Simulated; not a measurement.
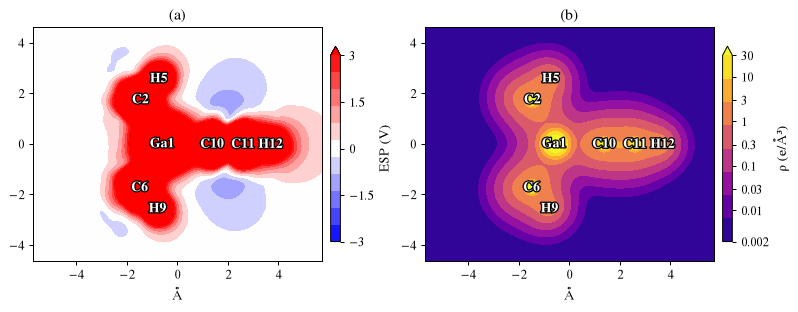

Figure 1: C4H7Ga (GaMe2(CCH)). (a) electrostatic potential; (b) electron density on the plane of atoms C6, Ga1 and C10.

Geometry: PBE0-D4/def2-SVP.

Level of theory: RKS PBE0-D4/def2-TZVP.

```
atom    x (Å)    y (Å)    z (Å)
  Ga   0.0293   0.0545  -0.0008
   C   1.9901  -0.0207  -0.0144
   H   2.3908   0.4075   0.9191
   H   2.3977   0.5819  -0.8419
   H   2.3599  -1.0511  -0.1106
   C  -1.0017   1.7239   0.0020
   H  -0.8395   2.2684  -0.9429
   H  -0.6666   2.3886   0.8143
   H  -2.0793   1.5401   0.1157
   C  -0.9418  -1.6144   0.0107
   C  -1.5508  -2.6730   0.0206
   H  -2.0881  -3.6057   0.0283
```

Question: Describe what can be read from this map.

Answer: The section cuts through Ga, C and H sites. C–C (1.22 Å): the density is about 2.8 e/Å³ at the midpoint. C–Ga (1.93 Å): the density is about 0.79 e/Å³ at the midpoint. C–H (1.08 Å): ρ at the midpoint is about 2.1 e/Å³. Outside the dense part of the molecule the potential is most negative (−1.2 V) near C11.

Run time: the PBE0-D4/def2-TZVP single point behind this (12 atoms in its input) took 3 s on 4 threads of Intel Xeon Platinum 8259CL. The command was `dft run in.yaml --threads 4 --pin off --events-out ev --progress --plain --max-ram 8704MiB`. The host was shared, so the time is rough. The program was a development build.
